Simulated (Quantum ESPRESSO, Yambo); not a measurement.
# BP (honeycomb monolayer): the gap under biaxial strain, part 2 of 2

Aim: the gap of BP (honeycomb monolayer) under biaxial strain, by PBE and G0W0.

Quantum ESPRESSO 7.5 and Yambo 5.3.0; PBE and many-body steps on it, plane waves. Known limits of the many-body steps: not at the basis limit; bindings not settled in the k mesh.

So far. Step 7 (G0W0, strain -1 %): The gap on the mesh goes from 0.87 eV to 1.77 eV, a correction of +0.91 eV. Step 8 (Excitons, strain -1 %): The lowest state lies at 0.947 eV, 0.825 eV under the direct gap.

## (9) G0W0, strain +1 %

This step: G0W0 on PBE, plane waves, norm-conserving pseudopotentials.

The cell differs from the one that the last finished run ended in (a 3.181 → 3.245 Å, b 3.181 → 3.245 Å).

The input, gw9.in:

```
HF_and_locXC
gw0
dyson
ppa
em1d
rim_cut
rim_w
RandQpts= 3000000
RandGvec= 100 RL
CUTGeo= "slab z"
RandGvecW= 9 RL
EXXRLvcs= 68 Ry
VXCRLvcs= 272 Ry
Chimod= "HARTREE"
% BndsRnXp
 1 | 62 |
%
NGsBlkXp= 331 RL
% LongDrXp
 1 | 1 | 0 |
%
% GbndRnge
 1 | 62 |
%
DysSolver= "n"
ExtendOut
PPAPntXp= 27.21138 eV
% QPkrange
 7 | 7 | 3 | 6 |
 1 | 1 | 3 | 6 |
%
```

The run is started by

```sh
OMP_NUM_THREADS=2 mpirun -n 2 yambo -F gw9.in -J gw9 -C gw9 > gw9.log
```

The log of the run:

```text
 Yambo, version 5.3.0

 [02] CORE Variables Setup
 =========================

  [... cell, symmetries and grids as in the set-up ...]

  [02.05] Energies & Occupations
  ==============================

  [X] === General ===
  [X] Electronic Temperature                        :  0.000000  0.000000 [eV K]
  [X] Bosonic    Temperature                        :  0.000000  0.000000 [eV K]
  [X] Finite Temperature mode                       : no
  [X] El. density                                   :  0.62657E+23 [cm-3]
[...]
QP @ state[ 1 ] b range                          :   3   6
  QP @ state[ 2 ] K range                          :   7   7
  QP @ state[ 2 ] b range                          :   3   6
  GF energies kind                                 : Perdew, Burke & Ernzerhof(X)+Perdew, Burke & Ernzerhof(C)
  GF WF`s kind                                     : Perdew, Burke & Ernzerhof(X)+Perdew, Burke & Ernzerhof(C)
  Xs energies kind                                 : Perdew, Burke & Ernzerhof(X)+Perdew, Burke & Ernzerhof(C)
  Xs WF`s kind                                     : Perdew, Burke & Ernzerhof(X)+Perdew, Burke & Ernzerhof(C)

 [14] Game Over & Game summary
```

The job ended (2 MPI ranks of Arm Neoverse V1, shared host).

This step gave:

| Item | Value |
| --- | --- |
| G0W0 gap on the points computed | 1.908 eV |
| starting gap on the mesh | 0.9282 eV |
| k of the valence top | 0.3333, 0.3333, 0 |
| k of the conduction bottom | 0.3333, 0.3333, 0 |
| least direct G0W0 gap on the computed points | 1.908 eV |

The gap on the mesh goes from 0.93 eV to 1.91 eV, a correction of +0.98 eV.

Again on this cell's own states.

## (10) Excitons, strain +1 %

This step: Bethe-Salpeter equation on PBE with a scissors shift, plane waves, norm-conserving pseudopotentials.

The input, bse10.in:

```
optics
bss
bse
em1s
dipoles
rim_cut
rim_w
RandQpts= 3000000
RandGvec= 100 RL
CUTGeo= "slab z"
RandGvecW= 9 RL
Chimod= "HARTREE"
BSKmod= "SEX"
BSEmod= "resonant"
BSSmod= "d"
BSENGexx= 30 Ry
BSENGBlk= 4 Ry
% BSEQptR
 1 | 1 |
%
% BSEBands
 3 | 5 |
%
% BEnRange
 0 | 4 | eV
%
% BDmRange
 0.05 | 0.05 | eV
%
BEnSteps= 81
% BLongDir
 1 | 0 | 0 |
%
% BndsRnXs
 1 | 19 |
%
NGsBlkXs= 4 Ry
% LongDrXs
 1 | 1 | 0 |
%
% KfnQP_E
 0.98 | 1.0 | 1.0 |
%
WRbsWF
FFTGvecs= 31 Ry
```

The run is started by

```sh
OMP_NUM_THREADS=2 mpirun -n 2 yambo -F bse10.in -J bse10 -C bse10 > bse10.log
```

The log of the run:

```text
 Yambo, version 5.3.0

 [02] CORE Variables Setup
 =========================

  [... cell, symmetries and grids as in the set-up ...]

  [02.05] Energies & Occupations
  ==============================

  [X] === General ===
  [X] Electronic Temperature                        :  0.000000  0.000000 [eV K]
  [X] Bosonic    Temperature                        :  0.000000  0.000000 [eV K]
  [X] Finite Temperature mode                       : no
  [X] El. density                                   :  0.62657E+23 [cm-3]
[...]
< -Wc [G = 5,G`=0] > 0.218087E-3  0.00000 * < -Wc [G = 6,G`=0] >-0.877875E-4  0.00000
     < -Wc [G = 7,G`=0] >-0.877875E-4  0.00000 * < -Wc [G = 8,G`=0] > 0.537097E-6  0.00000
     < -Wc [G = 9,G`=0] > 0.537097E-6  0.00000

    [09.01.05.04] Screened interaction header I/O
    =============================================

    [09.01.05.05] Main kernel loop
    ==============================

    [09.01.05.06] Wave-Function Phases
    ==================================

    [BSE] WF phases found       :  76.98413 [o/o]

   [09.01.06] BSE solver(s) @q1
   ============================

   [09.01.07] Diago Solver @q1
   ===========================

 [12] Game Over & Game summary
```

Hardware: 2 MPI ranks.

This step gave:

```
transitions in the window                                      : 72
direct gap of the transition levels                            : 1.908 eV
lowest state                                                   : 1.013 eV
first strong exciton (over a fiftieth of the strongest listed) : 1.013 eV
binding of the lowest state below the direct gap               : 0.8953 eV
```

The lowest state lies at 1.013 eV, 0.895 eV under the direct gap.

## (11) G0W0, strain -2 %

This step: G0W0 on PBE, plane waves, norm-conserving pseudopotentials.

The cell differs from the one that the last finished run ended in (a 3.245 → 3.149 Å, b 3.245 → 3.149 Å).

gw3.in is the same as gw9.in of step 9.

The run is started by

```sh
OMP_NUM_THREADS=2 mpirun -n 2 yambo -F gw3.in -J gw3 -C gw3 > gw3.log
```

The log of the run:

```text
 Yambo, version 5.3.0

 [02] CORE Variables Setup
 =========================

  [... cell, symmetries and grids as in the set-up ...]

  [02.05] Energies & Occupations
  ==============================

  [X] === General ===
  [X] Electronic Temperature                        :  0.000000  0.000000 [eV K]
  [X] Bosonic    Temperature                        :  0.000000  0.000000 [eV K]
  [X] Finite Temperature mode                       : no
  [X] El. density                                   :  0.66551E+23 [cm-3]
[...]
QP @ state[ 1 ] b range                          :   3   6
  QP @ state[ 2 ] K range                          :   7   7
  QP @ state[ 2 ] b range                          :   3   6
  GF energies kind                                 : Perdew, Burke & Ernzerhof(X)+Perdew, Burke & Ernzerhof(C)
  GF WF`s kind                                     : Perdew, Burke & Ernzerhof(X)+Perdew, Burke & Ernzerhof(C)
  Xs energies kind                                 : Perdew, Burke & Ernzerhof(X)+Perdew, Burke & Ernzerhof(C)
  Xs WF`s kind                                     : Perdew, Burke & Ernzerhof(X)+Perdew, Burke & Ernzerhof(C)

 [14] Game Over & Game summary
```

This step gave:

* G0W0 gap on the points computed: 1.693 eV
* starting gap on the mesh: 0.8304 eV
* k of the valence top: 0.3333, 0.3333, 0
* k of the conduction bottom: 0.3333, 0.3333, 0
* least direct G0W0 gap on the computed points: 1.693 eV

The gap on the mesh goes from 0.83 eV to 1.69 eV, a correction of +0.86 eV.

Again on this cell's own states.

## (12) Excitons, strain -2 %

This step: Bethe-Salpeter equation on PBE with a scissors shift, plane waves, norm-conserving pseudopotentials.

bse4.in, as its differences from bse10.in of step 10:

```diff
@@ -34,3 +34,3 @@
 % BndsRnXs
- 1 | 19 |
+ 1 | 18 |
 %
@@ -41,3 +41,3 @@
 % KfnQP_E
- 0.98 | 1.0 | 1.0 |
+ 0.862 | 1.0 | 1.0 |
 %
```

The run is started by

```sh
OMP_NUM_THREADS=2 mpirun -n 2 yambo -F bse4.in -J bse4 -C bse4 > bse4.log
```

The log of the run:

```text
 Yambo, version 5.3.0

 [02] CORE Variables Setup
 =========================

  [... cell, symmetries and grids as in the set-up ...]

  [02.05] Energies & Occupations
  ==============================

  [X] === General ===
  [X] Electronic Temperature                        :  0.000000  0.000000 [eV K]
  [X] Bosonic    Temperature                        :  0.000000  0.000000 [eV K]
  [X] Finite Temperature mode                       : no
  [X] El. density                                   :  0.66551E+23 [cm-3]
[...]
< -Wc [G = 5,G`=0] > 0.238565E-3  0.00000 * < -Wc [G = 6,G`=0] >-0.965569E-4  0.00000
     < -Wc [G = 7,G`=0] >-0.965569E-4  0.00000 * < -Wc [G = 8,G`=0] > 0.132677E-5  0.00000
     < -Wc [G = 9,G`=0] > 0.132677E-5  0.00000

    [09.01.05.04] Screened interaction header I/O
    =============================================

    [09.01.05.05] Main kernel loop
    ==============================

    [09.01.05.06] Wave-Function Phases
    ==================================

    [BSE] WF phases found       :  75.39683 [o/o]

   [09.01.06] BSE solver(s) @q1
   ============================

   [09.01.07] Diago Solver @q1
   ===========================

 [12] Game Over & Game summary
```

This step gave:

| Property | Result |
| --- | --- |
| transitions in the window | 72 |
| direct gap of the transition levels | 1.692 eV |
| lowest state | 0.9097 eV |
| first strong exciton (over a fiftieth of the strongest listed) | 0.9097 eV |
| binding of the lowest state below the direct gap | 0.7827 eV |

The lowest state lies at 0.910 eV, 0.783 eV under the direct gap.

## (13) G0W0, strain +2 %

This step: G0W0 on PBE, plane waves, norm-conserving pseudopotentials.

The cell differs from the one that the last finished run ended in (a 3.149 → 3.277 Å, b 3.149 → 3.277 Å).

gw5.in is the same as gw3.in of step 11.

The run is started by

```sh
OMP_NUM_THREADS=2 mpirun -n 2 yambo -F gw5.in -J gw5 -C gw5 > gw5.log
```

The log of the run:

```text
 Yambo, version 5.3.0

 [02] CORE Variables Setup
 =========================

  [... cell, symmetries and grids as in the set-up ...]

  [02.05] Energies & Occupations
  ==============================

  [X] === General ===
  [X] Electronic Temperature                        :  0.000000  0.000000 [eV K]
  [X] Bosonic    Temperature                        :  0.000000  0.000000 [eV K]
  [X] Finite Temperature mode                       : no
  [X] El. density                                   :  0.61434E+23 [cm-3]
[...]
QP @ state[ 1 ] b range                          :   3   6
  QP @ state[ 2 ] K range                          :   7   7
  QP @ state[ 2 ] b range                          :   3   6
  GF energies kind                                 : Perdew, Burke & Ernzerhof(X)+Perdew, Burke & Ernzerhof(C)
  GF WF`s kind                                     : Perdew, Burke & Ernzerhof(X)+Perdew, Burke & Ernzerhof(C)
  Xs energies kind                                 : Perdew, Burke & Ernzerhof(X)+Perdew, Burke & Ernzerhof(C)
  Xs WF`s kind                                     : Perdew, Burke & Ernzerhof(X)+Perdew, Burke & Ernzerhof(C)

 [14] Game Over & Game summary
```

Numbers from this step:

| Property | Result |
| --- | --- |
| G0W0 gap on the points computed | 1.964 eV |
| starting gap on the mesh | 0.9551 eV |
| k of the valence top | 0.3333, 0.3333, 0 |
| k of the conduction bottom | 0.3333, 0.3333, 0 |
| least direct G0W0 gap on the computed points | 1.964 eV |

The gap on the mesh goes from 0.96 eV to 1.96 eV, a correction of +1.01 eV.

Again on this cell's own states.

## (14) Excitons, strain +2 %

This step: Bethe-Salpeter equation on PBE with a scissors shift, plane waves, norm-conserving pseudopotentials.

bse6.in, as its differences from bse4.in of step 12:

```diff
@@ -34,3 +34,3 @@
 % BndsRnXs
- 1 | 18 |
+ 1 | 19 |
 %
@@ -41,3 +41,3 @@
 % KfnQP_E
- 0.862 | 1.0 | 1.0 |
+ 1.009 | 1.0 | 1.0 |
 %
```

The run is started by

```sh
OMP_NUM_THREADS=2 mpirun -n 2 yambo -F bse6.in -J bse6 -C bse6 > bse6.log
```

The log of the run:

```text
 Yambo, version 5.3.0

 [02] CORE Variables Setup
 =========================

  [... cell, symmetries and grids as in the set-up ...]

  [02.05] Energies & Occupations
  ==============================

  [X] === General ===
  [X] Electronic Temperature                        :  0.000000  0.000000 [eV K]
  [X] Bosonic    Temperature                        :  0.000000  0.000000 [eV K]
  [X] Finite Temperature mode                       : no
  [X] El. density                                   :  0.61434E+23 [cm-3]
[...]
< -Wc [G = 5,G`=0] > 0.212322E-3  0.00000 * < -Wc [G = 6,G`=0] >-0.860482E-4  0.00000
     < -Wc [G = 7,G`=0] >-0.860482E-4  0.00000 * < -Wc [G = 8,G`=0] > 0.572393E-6  0.00000
     < -Wc [G = 9,G`=0] > 0.572393E-6  0.00000

    [09.01.05.04] Screened interaction header I/O
    =============================================

    [09.01.05.05] Main kernel loop
    ==============================

    [09.01.05.06] Wave-Function Phases
    ==================================

    [BSE] WF phases found       :  74.60317 [o/o]

   [09.01.06] BSE solver(s) @q1
   ============================

   [09.01.07] Diago Solver @q1
   ===========================

 [12] Game Over & Game summary
```

This step gave:

```
transitions in the window                                      : 72
direct gap of the transition levels                            : 1.964 eV
lowest state                                                   : 1.041 eV
first strong exciton (over a fiftieth of the strongest listed) : 1.041 eV
binding of the lowest state below the direct gap               : 0.9236 eV
```

The lowest state lies at 1.041 eV, 0.924 eV under the direct gap.

## (15) G0W0, strain +4 %

This step: G0W0 on PBE, plane waves, norm-conserving pseudopotentials.

The cell differs from the one that the last finished run ended in (a 3.277 → 3.342 Å, b 3.277 → 3.342 Å).

gw11.in is the same as gw5.in of step 13.

The run is started by

```sh
OMP_NUM_THREADS=2 mpirun -n 2 yambo -F gw11.in -J gw11 -C gw11 > gw11.log
```

The log of the run:

```text
 Yambo, version 5.3.0

 [02] CORE Variables Setup
 =========================

  [... cell, symmetries and grids as in the set-up ...]

  [02.05] Energies & Occupations
  ==============================

  [X] === General ===
  [X] Electronic Temperature                        :  0.000000  0.000000 [eV K]
  [X] Bosonic    Temperature                        :  0.000000  0.000000 [eV K]
  [X] Finite Temperature mode                       : no
  [X] El. density                                   :  0.59094E+23 [cm-3]
[...]
QP @ state[ 1 ] b range                          :   3   6
  QP @ state[ 2 ] K range                          :   7   7
  QP @ state[ 2 ] b range                          :   3   6
  GF energies kind                                 : Perdew, Burke & Ernzerhof(X)+Perdew, Burke & Ernzerhof(C)
  GF WF`s kind                                     : Perdew, Burke & Ernzerhof(X)+Perdew, Burke & Ernzerhof(C)
  Xs energies kind                                 : Perdew, Burke & Ernzerhof(X)+Perdew, Burke & Ernzerhof(C)
  Xs WF`s kind                                     : Perdew, Burke & Ernzerhof(X)+Perdew, Burke & Ernzerhof(C)

 [14] Game Over & Game summary
```

Numbers from this step:

| Property | Result |
| --- | --- |
| G0W0 gap on the points computed | 2.056 eV |
| starting gap on the mesh | 1.001 eV |
| k of the valence top | 0.3333, 0.3333, 0 |
| k of the conduction bottom | 0.3333, 0.3333, 0 |
| least direct G0W0 gap on the computed points | 2.056 eV |

The gap on the mesh goes from 1.00 eV to 2.06 eV, a correction of +1.05 eV.

Again on this cell's own states.

## (16) Excitons, strain +4 %

This step: Bethe-Salpeter equation on PBE with a scissors shift, plane waves, norm-conserving pseudopotentials.

bse12.in, as its differences from bse6.in of step 14:

```diff
@@ -34,3 +34,3 @@
 % BndsRnXs
- 1 | 19 |
+ 1 | 20 |
 %
@@ -41,3 +41,3 @@
 % KfnQP_E
- 1.009 | 1.0 | 1.0 |
+ 1.055 | 1.0 | 1.0 |
 %
```

The run is started by

```sh
OMP_NUM_THREADS=2 mpirun -n 2 yambo -F bse12.in -J bse12 -C bse12 > bse12.log
```

The log of the run:

```text
 Yambo, version 5.3.0

 [02] CORE Variables Setup
 =========================

  [... cell, symmetries and grids as in the set-up ...]

  [02.05] Energies & Occupations
  ==============================

  [X] === General ===
  [X] Electronic Temperature                        :  0.000000  0.000000 [eV K]
  [X] Bosonic    Temperature                        :  0.000000  0.000000 [eV K]
  [X] Finite Temperature mode                       : no
  [X] El. density                                   :  0.59094E+23 [cm-3]
[...]
< -Wc [G = 5,G`=0] > 0.200928E-3  0.00000 * < -Wc [G = 6,G`=0] >-0.821265E-4  0.00000
     < -Wc [G = 7,G`=0] >-0.821265E-4  0.00000 * < -Wc [G = 8,G`=0] > 0.539432E-6  0.00000
     < -Wc [G = 9,G`=0] > 0.539432E-6  0.00000

    [09.01.05.04] Screened interaction header I/O
    =============================================

    [09.01.05.05] Main kernel loop
    ==============================

    [09.01.05.06] Wave-Function Phases
    ==================================

    [BSE] WF phases found       :  76.98413 [o/o]

   [09.01.06] BSE solver(s) @q1
   ============================

   [09.01.07] Diago Solver @q1
   ===========================

 [12] Game Over & Game summary
```

The job ended (2 MPI ranks).

Numbers from this step:

```yaml
transitions_in_the_window: 72
direct_gap_of_the_transition_levels: 2.056 eV
lowest_state: 1.086 eV
first_strong_exciton_over_a_fiftieth_of_the_strongest_listed: 1.086 eV
binding_of_the_lowest_state_below_the_direct_gap: 0.9697 eV
```

The lowest state lies at 1.086 eV, 0.970 eV under the direct gap.

## (17) The series

One mesh (6×6×1), Godby-Needs plasmon pole, 62 bands in every cell; biaxial strain per length. Fractional positions are the same in all cells. Bindings count from the shifted direct gap of the exciton run. Plane waves in the screening: 331, 331, 331, 331, 331 and 341.

| strain (%) | PBE gap (eV) | G0W0 gap (eV) | least direct G0W0 gap (eV) | G0W0 edges | lowest exciton (eV) | binding (eV) |
| --- | --- | --- | --- | --- | --- | --- |
| -2 | 0.830 | 1.693 | 1.693 | (0.333, 0.333, 0.000) to (0.333, 0.333, 0.000) | 0.910 | 0.783 |
| -1 | 0.866 | 1.772 | 1.772 | (0.333, 0.333, 0.000) to (0.333, 0.333, 0.000) | 0.947 | 0.825 |
| +0 | 0.899 | 1.844 | 1.844 | (0.333, 0.333, 0.000) to (0.333, 0.333, 0.000) | 0.981 | 0.863 |
| +1 | 0.928 | 1.908 | 1.908 | (0.333, 0.333, 0.000) to (0.333, 0.333, 0.000) | 1.013 | 0.895 |
| +2 | 0.955 | 1.964 | 1.964 | (0.333, 0.333, 0.000) to (0.333, 0.333, 0.000) | 1.041 | 0.924 |
| +4 | 1.001 | 2.056 | 2.056 | (0.333, 0.333, 0.000) to (0.333, 0.333, 0.000) | 1.086 | 0.970 |

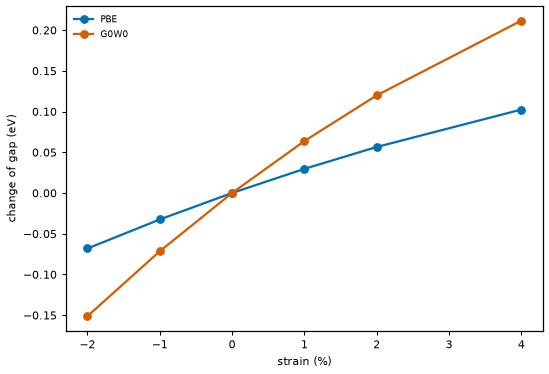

The change of gap against strain.

## (18) Results

- slope under compression: +34 (PBE) and +76 (G0W0) meV per %
- slope under tension: +25 (PBE) and +52 (G0W0) meV per %
- GW settings, unstrained cell: 6×6×1 mesh, 62 bands
- known limits: not at the basis limit

**Reading.** On the side of compression the slopes of gap against strain are +34 (PBE) and +76 (G0W0) meV per %. On the side of tension the slopes of gap against strain are +25 (PBE) and +52 (G0W0) meV per %. The lowest exciton goes from 0.91 eV to 1.09 eV and its binding from 0.78 eV to 0.97 eV, on one mesh that does not settle the binding. Gaps are read on the mesh, so a valley between its points is missed. Bands and cutoff are finite, so the gap is not at the basis limit. The miss can reach some tenths of an eV and take either sign; the mesh is an error of its own. In the G0W0 run levels were corrected at 2 k points alone, so a gap called «on the mesh» is the least over those, and an edge elsewhere would be missed.

[Paths, hosts, dates, memory and timing lines, banners, echoed tables and standing remarks are left out of the program output.]

[Logs are printed without paths, hosts, clocks, repeated set-up lines and the standing remarks that a program may print on its own settings, such as how far it seeks lower states.]

[Runs of the session that timed out or met a known fault of the program may be left out.]

[Hosts, paths, dates, database ids (printed as entryN), source tags and the programs' standing remarks are cut or masked in the printed files.]
